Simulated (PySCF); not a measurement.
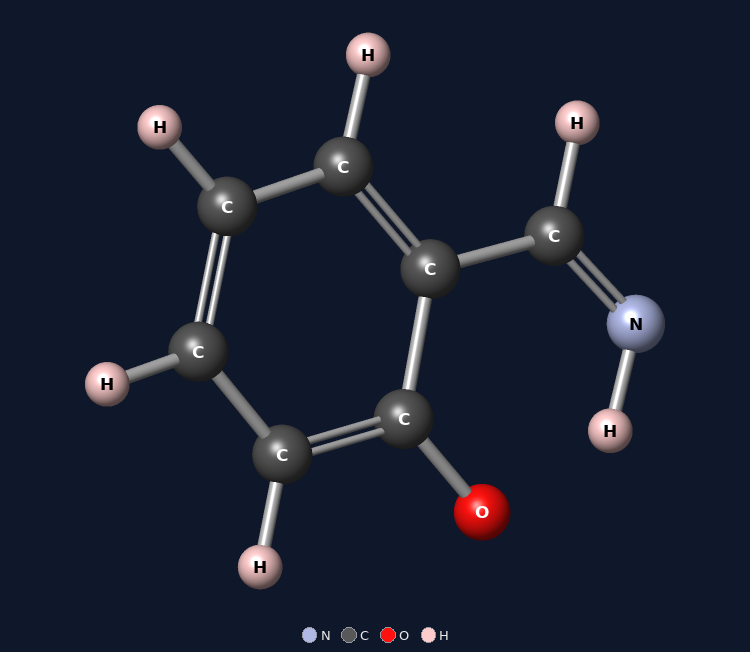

State: neutral, doublet. The computed structure is the end point of a GFN2-xTB optimisation. No frequency run is at hand to confirm it as a minimum. Level of theory: UKS B3LYP, pcH-1 on C H N O, non-relativistic (PySCF 2.14.0).

Question: Give the isotropic g value at this level.

Answer: 2.04305.

Question: Give the ⟨S²⟩ of the determinant at this level.

Answer: 0.785.

The run warned: orbitally degenerate or nearly so: second-order g, spin-orbit hyperfine and D do not apply.

The PySCF run behind this (15 atoms in its input) took 92 s (wall time) on one thread of Arm Neoverse V1, with a peak memory of 0.98 GiB. The host was shared with other jobs, which can slow a run.
